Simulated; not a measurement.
# H10O2Si4: molecular dynamics

Purpose: to follow the molecule's vibrations and see whether its bonds hold. The start is relaxed first. Runs: 250 steps of 0.5 fs at constant energy, with velocities drawn for 1000 K; 250 steps of 0.5 fs under a Langevin thermostat, set from 2000 K to 10 K by a schedule. SMILES of the start: O[Si]([SiH3])([SiH3])O[SiH3].

Method: RKS BLYP/STO-3G.

## Step 1: The structure to begin with

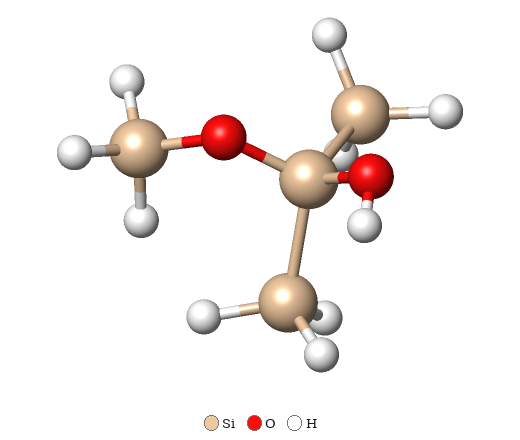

The starting structure, seen from a chosen angle (silicon light orange, oxygen red, hydrogen white).

Structure file:

```xyz
16

Si    0.0000    0.0000    0.0000
O     0.0000    0.0000    1.6800
Si   -1.3147   -0.4067    2.6436
H    -2.2390   -1.2403    1.8804
H    -0.8506   -1.1432    3.8157
H    -1.9987    0.8095    3.0733
O     1.5842    0.0000   -0.5594
H     1.9006   -0.9521   -0.6761
Si   -1.0456    1.8115   -0.7393
H    -2.4302    1.4780   -1.0607
H    -1.0215    2.8436    0.2931
H    -0.3743    2.3069   -1.9374
Si   -1.0456   -1.8115   -0.7393
H    -1.7029   -2.4846    0.3772
H    -2.0454   -1.4265   -1.7311
H    -0.0777   -2.7173   -1.3511
```

## Step 2: Relaxing the start

Contents of input.yaml:

```yaml
crystal:
  periodic: [false, false, false]
  atoms:
    - { symbol: Si, position_ang: [0.0, 0.0, 0.0] }
    - { symbol: O, position_ang: [0.0, 0.0, 1.68] }
    - { symbol: Si, position_ang: [-1.3147, -0.4067, 2.6436] }
    - { symbol: H, position_ang: [-2.239, -1.2403, 1.8804] }
    - { symbol: H, position_ang: [-0.8506, -1.1432, 3.8157] }
    - { symbol: H, position_ang: [-1.9987, 0.8095, 3.0733] }
    - { symbol: O, position_ang: [1.5842, 0.0, -0.5594] }
    - { symbol: H, position_ang: [1.9006, -0.9521, -0.6761] }
    - { symbol: Si, position_ang: [-1.0456, 1.8115, -0.7393] }
    - { symbol: H, position_ang: [-2.4302, 1.478, -1.0607] }
    - { symbol: H, position_ang: [-1.0215, 2.8436, 0.2931] }
    - { symbol: H, position_ang: [-0.3743, 2.3069, -1.9374] }
    - { symbol: Si, position_ang: [-1.0456, -1.8115, -0.7393] }
    - { symbol: H, position_ang: [-1.7029, -2.4846, 0.3772] }
    - { symbol: H, position_ang: [-2.0454, -1.4265, -1.7311] }
    - { symbol: H, position_ang: [-0.0777, -2.7173, -1.3511] }
basis:
  gaussian: { orbitals: STO-3G }
hamiltonian:
  xc: blyp
relax:
  f_tol: 0.02
  max_steps: 40
```

Launch:

```console
> dft run input.yaml --threads 1 --pin off --max-ram 2048MiB --backend cpu --events-out ev --progress --plain --runs-dir out
```

Output, cut to the lines that bear on the results:

```text
Warning: RAYON_NUM_THREADS=1 ignored (pool sized by the plan → 1); use --threads N
[...]
Functional definition: BLYP
[...]
742 factors; integrals over basis functions are off by at most 1.3e-5 eV
[...]
mean field -35340.46172023 eV, -1298.7380135933 hartree, gradient 1.7e-5 eV, S^2 0.000000; 0 other end points of the search recorded, 0 dependent functions left out
[...]
reference -35340.46204304 eV, -1298.7380254563 hartree; 41, 41 occupied and 15, 15 virtual orbitals, 742 factors
relax step   1: F+E_penalty+E_count = -35340.46172023 eV  Δ(F+E_penalty+E_count) = +0.000e0 eV  max|allowed force component| = 1.630e0 eV/Å  Δτ_max = 0.0000 Å  (24 SCF iters, accepted)
[...]
relax step   5: F+E_penalty+E_count = -35341.04210104 eV  Δ(F+E_penalty+E_count) = -3.114e-2 eV  max|allowed force component| = 1.573e-1 eV/Å  Δτ_max = 0.1999 Å  (31 SCF iters, accepted)
[...]
relax step   9: F+E_penalty+E_count = -35341.06980772 eV  Δ(F+E_penalty+E_count) = -1.507e-3 eV  max|allowed force component| = 6.610e-2 eV/Å  Δτ_max = 0.0826 Å  (25 SCF iters, accepted)
[...]
relax step  13: F+E_penalty+E_count = -35341.07591349 eV  Δ(F+E_penalty+E_count) = -9.825e-4 eV  max|allowed force component| = 4.383e-2 eV/Å  Δτ_max = 0.0846 Å  (24 SCF iters, accepted)
[...]
relax step  17: F+E_penalty+E_count = -35341.07804833 eV  Δ(F+E_penalty+E_count) = -3.818e-4 eV  max|allowed force component| = 7.489e-2 eV/Å  Δτ_max = 0.0631 Å  (25 SCF iters, accepted)
relax step  18: F+E_penalty+E_count = -35341.07848881 eV  Δ(F+E_penalty+E_count) = -4.405e-4 eV  max|allowed force component| = 8.861e-2 eV/Å  Δτ_max = 0.0460 Å  (25 SCF iters, accepted)
relax step  19: F+E_penalty+E_count = -35341.07919694 eV  Δ(F+E_penalty+E_count) = -7.081e-4 eV  max|allowed force component| = 6.506e-2 eV/Å  Δτ_max = 0.0234 Å  (20 SCF iters, accepted)
```

## Step 3: The output, continued: start relaxed

The log, continued, cut to the lines that bear on the results:

```text
relax step  20: F+E_penalty+E_count = -35341.08006438 eV  Δ(F+E_penalty+E_count) = -8.674e-4 eV  max|allowed force component| = 2.849e-2 eV/Å  Δτ_max = 0.0683 Å  (25 SCF iters, accepted)
[...]
relax step  23: F+E_penalty+E_count = -35341.08139840 eV  Δ(F+E_penalty+E_count) = -3.721e-4 eV  max|allowed force component| = 5.014e-2 eV/Å  Δτ_max = 0.0171 Å  (19 SCF iters, accepted)
[...]
relax step  26: F+E_penalty+E_count = -35341.08275543 eV  Δ(F+E_penalty+E_count) = -3.395e-4 eV  max|allowed force component| = 4.543e-2 eV/Å  Δτ_max = 0.0064 Å  (21 SCF iters, accepted)
[...]
relax step  29: F+E_penalty+E_count = -35341.08388106 eV  Δ(F+E_penalty+E_count) = -2.208e-4 eV  max|allowed force component| = 6.492e-2 eV/Å  Δτ_max = 0.0667 Å  (25 SCF iters, accepted)
[...]
Atom 6 at     1.537013     0.151512    -0.619161 Å, force    -0.016769    -0.002608     0.009792 eV/Å
Atom 7 at     2.042466    -0.678325    -0.244219 Å, force     0.005934     0.001477    -0.003813 eV/Å
Atom 8 at    -1.158473     1.874485    -0.591500 Å, force    -0.003567     0.001067    -0.013209 eV/Å
Atom 9 at    -2.600512     1.757465    -0.424259 Å, force     0.003076    -0.001209     0.000140 eV/Å
Atom 10 at    -0.713813     2.995921     0.223823 Å, force     0.003896    -0.008126     0.001139 eV/Å
Atom 11 at    -0.912553     2.211740    -1.986626 Å, force    -0.003210     0.004399     0.002886 eV/Å
Atom 12 at    -1.091762    -1.938613    -1.025545 Å, force     0.000988     0.017138    -0.000379 eV/Å
Atom 13 at    -2.467637    -2.122155    -0.583149 Å, force    -0.006044    -0.002725    -0.003250 eV/Å
Atom 14 at    -1.127248    -1.787362    -2.473764 Å, force    -0.003526    -0.006723    -0.004842 eV/Å
Atom 15 at    -0.377196    -3.175441    -0.738401 Å, force     0.002884     0.000462     0.004749 eV/Å
Dipole moment:    -0.082635    -0.145093     0.097126 e Å
```

Run time: 2.4 min. Hardware: 1 thread of Arm Neoverse V1, shared host; peak memory 0.13 GiB.

Relaxation path, one in 2:

```tsv
step	energy from step 1 (eV)	largest force component (eV/Å)
1	0.0000	1.6304
3	-0.5110	0.4838
5	-0.5804	0.1573
7	-0.6066	0.0518
9	-0.6081	0.0661
11	-0.6116	0.0740
13	-0.6142	0.0438
15	-0.6153	0.0485
17	-0.6163	0.0749
19	-0.6175	0.0651
21	-0.6190	0.0363
23	-0.6197	0.0501
25	-0.6207	0.0785
27	-0.6215	0.0093
29	-0.6222	0.0649
31	-0.6230	0.0171
```

Step 1 is the start. 1 step was tried and not accepted (8; marked x where the table lists them).

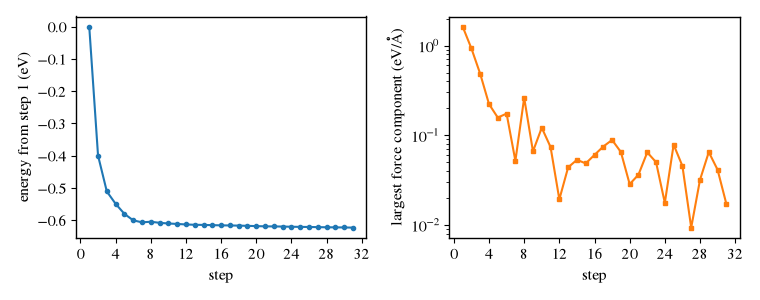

Energy and largest force along the relaxation.

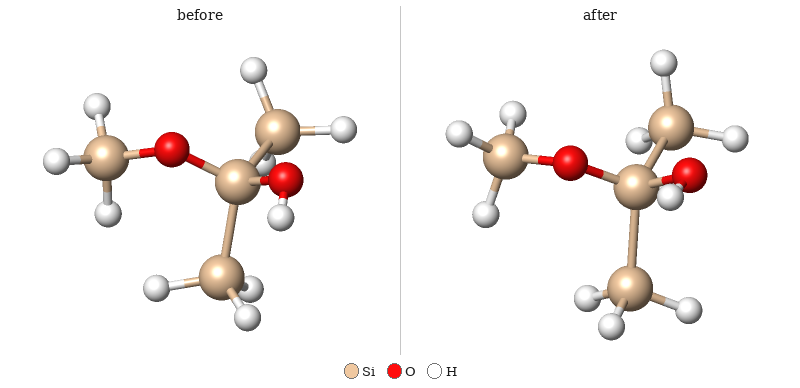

The structure before (left) and after (right), drawn at the same scale.

After: Bond lengths (14 of 15 bonds, heavy atoms first): Si1–O2 1.732 Å, O2–Si3 1.717 Å, Si1–O7 1.743 Å, Si1–Si9 2.303 Å, Si1–Si13 2.321 Å, Si3–H4 1.464 Å, Si3–H5 1.456 Å, Si3–H6 1.464 Å, O7–H8 1.041 Å, Si9–H10 1.456 Å, Si9–H11 1.456 Å, Si9–H12 1.456 Å, Si13–H14 1.457 Å, Si13–H15 1.457 Å. Angles (14 of 26 angles, heavy atoms first): Si1–O2–Si3 119.2°, O2–Si1–O7 101.7°, O2–Si1–Si9 115.8°, O2–Si1–Si13 110.9°, O7–Si1–Si9 103.6°, O7–Si1–Si13 111.9°, Si9–Si1–Si13 112.2°, O2–Si3–H4 112.7°, O2–Si3–H5 106.1°, O2–Si3–H6 112.5°, Si1–O7–H8 102.9°, Si1–Si9–H10 111.3°, Si1–Si9–H11 112.4°, Si1–Si9–H12 110.4°.

## Step 4: Run 1

250 steps of 0.5 fs at constant energy, with velocities drawn for 1000 K, from the relaxed start.

Contents of input.yaml:

```yaml
crystal:
  periodic: [false, false, false]
  atoms:
    - { symbol: Si, position_ang: [-0.090115, -0.090567, -0.041542] }
    - { symbol: O, position_ang: [0.172545, -0.358043, 1.649486] }
    - { symbol: Si, position_ang: [-1.179544, -0.4257, 2.705427] }
    - { symbol: H, position_ang: [-2.081008, -1.538215, 2.398356] }
    - { symbol: H, position_ang: [-0.637763, -0.612275, 4.043667] }
    - { symbol: H, position_ang: [-1.975798, 0.802873, 2.676307] }
    - { symbol: O, position_ang: [1.537013, 0.151512, -0.619161] }
    - { symbol: H, position_ang: [2.042466, -0.678325, -0.244219] }
    - { symbol: Si, position_ang: [-1.158473, 1.874485, -0.5915] }
    - { symbol: H, position_ang: [-2.600512, 1.757465, -0.424259] }
    - { symbol: H, position_ang: [-0.713813, 2.995921, 0.223823] }
    - { symbol: H, position_ang: [-0.912553, 2.21174, -1.986626] }
    - { symbol: Si, position_ang: [-1.091762, -1.938613, -1.025545] }
    - { symbol: H, position_ang: [-2.467637, -2.122155, -0.583149] }
    - { symbol: H, position_ang: [-1.127248, -1.787362, -2.473764] }
    - { symbol: H, position_ang: [-0.377196, -3.175441, -0.738401] }
basis:
  gaussian: { orbitals: STO-3G }
hamiltonian:
  xc: blyp
md:
  timestep: 0.5
  n_steps: 250
  ensemble: nve
  temperature: 1000.0
  initial_velocities: maxwell_boltzmann
  seed: 957197
```

Launch:

```console
> dft run input.yaml --threads 1 --pin off --max-ram 2048MiB --backend cpu --events-out ev --progress --plain --runs-dir out
```

Output, cut to the lines that bear on the results:

```text
Warning: RAYON_NUM_THREADS=1 ignored (pool sized by the plan → 1); use --threads N
[...]
[... 1 set-up line as earlier in the session ...]
[...]
745 factors; integrals over basis functions are off by at most 1.3e-5 eV
[...]
mean field -35341.08470760 eV, -1298.7609079566 hartree, gradient 2.3e-5 eV, S^2 0.000000; 0 other end points of the search recorded, 0 dependent functions left out
[...]
reference -35341.08504017 eV, -1298.7609201786 hartree; 41, 41 occupied and 15, 15 virtual orbitals, 745 factors
md step     0: t =     0.00 fs  T =  1000.0 K  F+E_penalty+E_count = -35341.08470760 eV  E_kin = 1.809640 eV  conserved = -35339.27506761 eV  (24 SCF iters)
[...]
md step    18: t =     9.00 fs  T =   500.6 K  F+E_penalty+E_count = -35340.17486701 eV  E_kin = 0.905982 eV  conserved = -35339.26888471 eV  (25 SCF iters)
[...]
md step    36: t =    18.00 fs  T =   694.3 K  F+E_penalty+E_count = -35340.52753810 eV  E_kin = 1.256508 eV  conserved = -35339.27102999 eV  (26 SCF iters)
[...]
md step    54: t =    27.00 fs  T =   668.5 K  F+E_penalty+E_count = -35340.47993211 eV  E_kin = 1.209799 eV  conserved = -35339.27013268 eV  (26 SCF iters)
[...]
md step    72: t =    36.00 fs  T =   445.2 K  F+E_penalty+E_count = -35340.07066954 eV  E_kin = 0.805586 eV  conserved = -35339.26508369 eV  (26 SCF iters)
md step    73: t =    36.50 fs  T =   446.5 K  F+E_penalty+E_count = -35340.07330910 eV  E_kin = 0.807955 eV  conserved = -35339.26535388 eV  (25 SCF iters)
md step    74: t =    37.00 fs  T =   484.8 K  F+E_penalty+E_count = -35340.14468584 eV  E_kin = 0.877377 eV  conserved = -35339.26730836 eV  (26 SCF iters)
```

## Step 5: The log goes on: dynamics from the start

Output, continued, cut to the lines that bear on the results:

```text
md step    75: t =    37.50 fs  T =   544.2 K  F+E_penalty+E_count = -35340.25471524 eV  E_kin = 0.984762 eV  conserved = -35339.26995373 eV  (26 SCF iters)
[...]
md step   100: t =    50.00 fs  T =   527.6 K  F+E_penalty+E_count = -35340.22201571 eV  E_kin = 0.954784 eV  conserved = -35339.26723150 eV  (26 SCF iters)
[...]
md step   125: t =    62.50 fs  T =   601.4 K  F+E_penalty+E_count = -35340.35688348 eV  E_kin = 1.088240 eV  conserved = -35339.26864393 eV  (27 SCF iters)
[...]
md step   150: t =    75.00 fs  T =   517.2 K  F+E_penalty+E_count = -35340.20183501 eV  E_kin = 0.935870 eV  conserved = -35339.26596521 eV  (26 SCF iters)
[...]
md step   174: t =    87.00 fs  T =   554.2 K  F+E_penalty+E_count = -35340.27129485 eV  E_kin = 1.002825 eV  conserved = -35339.26847005 eV  (28 SCF iters)
md step   175: t =    87.50 fs  T =   528.1 K  F+E_penalty+E_count = -35340.22270521 eV  E_kin = 0.955723 eV  conserved = -35339.26698206 eV  (28 SCF iters)
```

## Step 6: The output, continued: dynamics from the start

Output, continued, cut to the lines that bear on the results:

```text
md step   176: t =    88.00 fs  T =   522.8 K  F+E_penalty+E_count = -35340.21213219 eV  E_kin = 0.946048 eV  conserved = -35339.26608429 eV  (28 SCF iters)
[...]
md step   194: t =    97.00 fs  T =   666.0 K  F+E_penalty+E_count = -35340.47647239 eV  E_kin = 1.205145 eV  conserved = -35339.27132762 eV  (27 SCF iters)
[...]
md step   212: t =   106.00 fs  T =   710.4 K  F+E_penalty+E_count = -35340.55599320 eV  E_kin = 1.285599 eV  conserved = -35339.27039438 eV  (26 SCF iters)
[...]
md step   230: t =   115.00 fs  T =   502.3 K  F+E_penalty+E_count = -35340.17738421 eV  E_kin = 0.908898 eV  conserved = -35339.26848664 eV  (26 SCF iters)
[...]
md step   248: t =   124.00 fs  T =   808.8 K  F+E_penalty+E_count = -35340.73662159 eV  E_kin = 1.463628 eV  conserved = -35339.27299368 eV  (26 SCF iters)
[...]
Atom 6 at     1.413835     0.164636    -0.844921 Å, force     0.723720    -0.585517     0.420843 eV/Å
Atom 7 at     1.959054    -0.717948    -0.609984 Å, force    -0.488560     0.744417    -0.166913 eV/Å
Atom 8 at    -1.254951     1.921149    -0.663646 Å, force     1.539901    -0.786525     0.330037 eV/Å
Atom 9 at    -1.140422     2.005435    -2.104119 Å, force    -0.406174    -0.005461    -0.245476 eV/Å
Atom 10 at    -2.641475     1.945405    -0.210213 Å, force     0.106397     0.297886    -0.038908 eV/Å
Atom 11 at    -0.390776     3.020101    -0.198867 Å, force    -0.708610    -0.032429     0.157223 eV/Å
Atom 12 at    -1.054855    -1.981106    -0.893030 Å, force     1.396548    -1.524162    -0.802241 eV/Å
Atom 13 at     0.116886    -2.846522    -1.516306 Å, force    -1.819018     1.211347     0.811322 eV/Å
Atom 14 at    -1.722815    -2.835815     0.083795 Å, force     0.167994     0.018551     0.130890 eV/Å
Atom 15 at    -2.091033    -1.781908    -1.903239 Å, force     0.230054     0.132408    -0.124407 eV/Å
Dipole moment:    -0.139741    -0.071435     0.160178 e Å
```

Run time: 20 min. Hardware: 1 thread of Arm Neoverse V1, shared host; peak memory 0.12 GiB.

## Step 7: The trajectory

The trajectory, every 13 steps (energies from step 0):

```tsv
time (fs)	T (K)	potential energy change (meV/atom)	total energy change (meV/atom)
0.0	1000	0.0	0.00
6.5	644	40.6	0.27
13.0	790	23.8	0.13
19.5	738	29.8	0.16
26.0	673	37.2	0.22
32.5	758	27.6	0.25
39.0	646	40.1	0.10
45.5	704	33.8	0.30
52.0	654	39.3	0.14
58.5	680	36.4	0.23
65.0	703	33.8	0.23
71.5	642	40.7	0.21
78.0	772	25.9	0.13
84.5	635	41.6	0.32
91.0	852	16.8	0.06
97.5	654	39.4	0.27
104.0	770	26.2	0.14
110.5	758	27.5	0.12
117.0	678	36.6	0.21
123.5	795	23.3	0.17
125.0	752	28.3	0.21
```

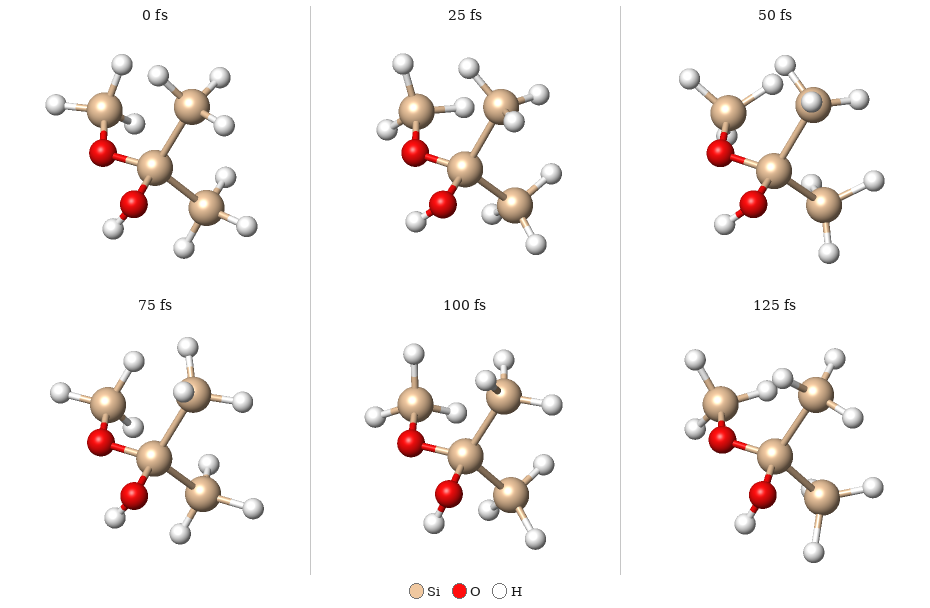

The system at six times, viewed from a free direction. Sticks join atoms within a bonding distance in each frame.

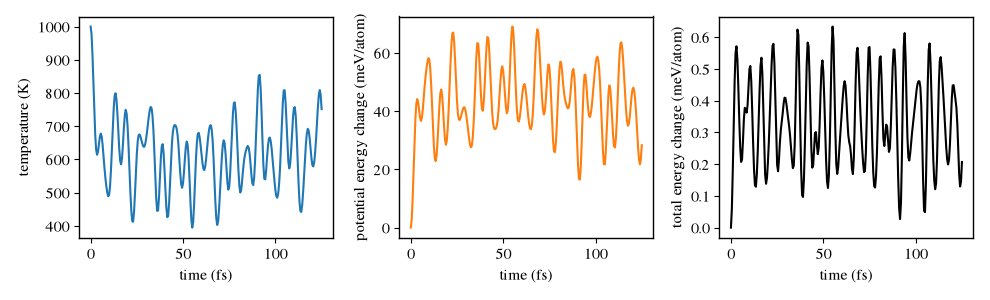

Time series of the run, each on its own scale.

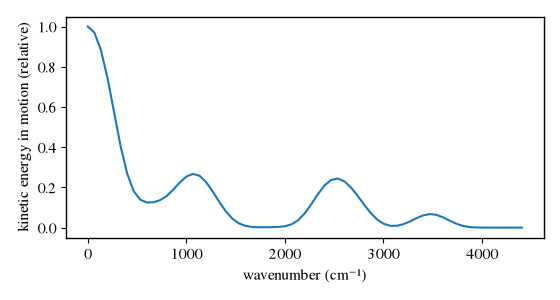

Power spectrum of the mass-weighted velocities; a run of 125 fs resolves no finer than about 530 cm⁻¹.

(Continued in part 2 of 2.)
